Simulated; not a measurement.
**C3H6O2 (1,3-dioxolane): RPA@PBE/def2-SVP**

What is the vertical singlet–triplet gap of C3H6O2 (1,3-dioxolane) at RPA@PBE/def2-SVP? 

The results are computed with an electronic-structure code.

63 further runs of the same task are left out: 63 set aside as unsound or not needed.

## Step 1: The structure to begin with

The species is C3H6O2 (11 atoms), meant as a singlet with charge 0. SMILES: `C1COCO1`. The shape is that of a PBE0-D4/def2-TZVP optimisation. This is one conformer, not always the lowest.

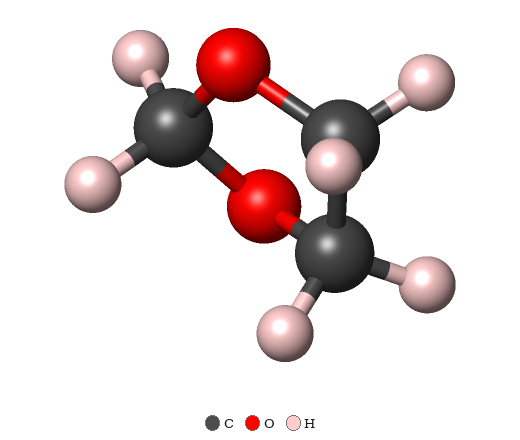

The structure, seen from a chosen angle (carbon dark grey, oxygen red, hydrogen pink).

## Step 2: A single-point energy at RPA@PBE/def2-SVP

File run.yaml:

```yaml
crystal:
  periodic: [false, false, false]
  atoms:
    - {symbol: C, position_ang: [0.016870, 1.007810, -0.451330]}
    - {symbol: C, position_ang: [-0.004790, -0.434120, -0.952120]}
    - {symbol: O, position_ang: [-0.587630, -1.133270, 0.127610]}
    - {symbol: C, position_ang: [-0.067020, -0.497850, 1.254910]}
    - {symbol: O, position_ang: [-0.003650, 0.876750, 0.961780]}
    - {symbol: H, position_ang: [0.913380, 1.547890, -0.769090]}
    - {symbol: H, position_ang: [-0.868390, 1.566670, -0.769480]}
    - {symbol: H, position_ang: [-0.617960, -0.586160, -1.839710]}
    - {symbol: H, position_ang: [1.011500, -0.804150, -1.145340]}
    - {symbol: H, position_ang: [0.943920, -0.877910, 1.481700]}
    - {symbol: H, position_ang: [-0.736210, -0.665670, 2.101080]}
basis:
  gaussian:
    orbitals: def2-SVP
hamiltonian:
  xc: pbe
correlation:
  method: rpa
  frozen_orbitals: {C: 1, H: 0, O: 1}
accuracy: high
```

Run with:

```console
dft run run.yaml --threads 1 --pin off --max-ram 3480MiB --events-out events.jsonl --progress --plain --runs-dir runs
```

Log:

```text
Warning: RAYON_NUM_THREADS=1 ignored (pool sized by the plan → 1); use --threads N
Functional definition: PBE
  name "PBE"
  parameter kappa = 0.804
  parameter beta = 0.06672455060314922
  exchange = pbe_x(kappa = kappa, mu = beta*pi^2/3)
  correlation = pbe_c(beta = beta)
2473 factors; integrals over basis functions are off by at most 3.5e-9 eV
mean field evaluation 1: about -7281.7323 eV, gradient 5.1e1 eV
mean field evaluation 2: about -7281.7324 eV, gradient 5.1e1 eV
mean field evaluation 4: about -7287.7616 eV, gradient 1.0e1 eV
mean field evaluation 8: about -7287.9535 eV, gradient 2.1e-1 eV
mean field evaluation 16: about -7287.9536 eV, gradient 2.4e-5 eV
mean field -7287.95358405 eV, -267.8273542614 hartree, gradient 1.7e-8 eV, S^2 0.000000; 0 other end points of the search recorded, 0 dependent functions left out
5 core orbitals not correlated: weight in the atoms' cores, before any rotation towards them, 1.000 or more for the frozen orbitals, at most 0.000 for the correlated occupied ones
reference -7253.09886918 eV, -266.5464671154 hartree; 15, 15 occupied and 80, 80 virtual orbitals, 2473 factors
Total energy: -7286.24650132 eV, -267.7646201284 hartree
```

Wall time 17 s (1 thread of Arm Neoverse V1, shared host); peak memory 0.45 GiB.

## Step 3: The triplet, same level

File job.yaml:

```yaml
basis:
  gaussian:
    orbitals: def2-SVP
crystal:
  periodic: [false, false, false]
  atoms:
    - {symbol: C, position_ang: [0.016870, 1.007810, -0.451330]}
    - {symbol: C, position_ang: [-0.004790, -0.434120, -0.952120]}
    - {symbol: O, position_ang: [-0.587630, -1.133270, 0.127610]}
    - {symbol: C, position_ang: [-0.067020, -0.497850, 1.254910]}
    - {symbol: O, position_ang: [-0.003650, 0.876750, 0.961780]}
    - {symbol: H, position_ang: [0.913380, 1.547890, -0.769090]}
    - {symbol: H, position_ang: [-0.868390, 1.566670, -0.769480]}
    - {symbol: H, position_ang: [-0.617960, -0.586160, -1.839710]}
    - {symbol: H, position_ang: [1.011500, -0.804150, -1.145340]}
    - {symbol: H, position_ang: [0.943920, -0.877910, 1.481700]}
    - {symbol: H, position_ang: [-0.736210, -0.665670, 2.101080]}
magnetization:
  spin_polarized: true
  initial_magnetization: 2
hamiltonian:
  xc: pbe
correlation:
  method: rpa
  frozen_orbitals: {C: 1, H: 0, O: 1}
accuracy: high
```

Run with:

```console
dft run job.yaml --threads 1 --pin off --max-ram 3480MiB --events-out events.jsonl --progress --plain --runs-dir runs
```

Log, cut to the lines that bear on the results:

```text
Warning: RAYON_NUM_THREADS=1 ignored (pool sized by the plan → 1); use --threads N
[... 2 set-up lines as earlier in the session ...]
[...]
2473 factors; integrals over basis functions are off by at most 3.5e-9 eV
[...]
mean field -7280.89415677 eV, -267.5679250942 hartree, gradient 6.7e-8 eV, S^2 2.001931; 10 other end points of the search recorded, 0 dependent functions left out
5 core orbitals not correlated: weight in the atoms' cores, before any rotation towards them, 1.000 or more for the frozen orbitals, at most 0.000 for the correlated occupied ones
reference -7243.31584890 eV, -266.1869477512 hartree; 16, 14 occupied and 79, 81 virtual orbitals, 2473 factors
Total energy: -7278.48357954 eV, -267.4793380148 hartree
```

Run time: 62 s. Hardware: 1 thread of Arm Neoverse V1, shared host; peak memory 0.6 GiB.

## Step 4: What came out

At RPA@PBE/def2-SVP, 5 core orbitals frozen:

| quantity | value |
| --- | --- |
| singlet: total energy | -267.76462 Eh |
| singlet: RPA correlation energy (valence) | -1218.2 mEh |
| triplet: total energy | -267.47934 Eh |
| triplet: RPA correlation energy (valence) | -1292.4 mEh |
| triplet: ⟨S²⟩ of the reference determinant | 2.002 |
| vertical energy of the triplet above the singlet | 7.763 eV |

In words: At this shape the triplet lies 7.76 eV (179 kcal/mol) above the singlet.
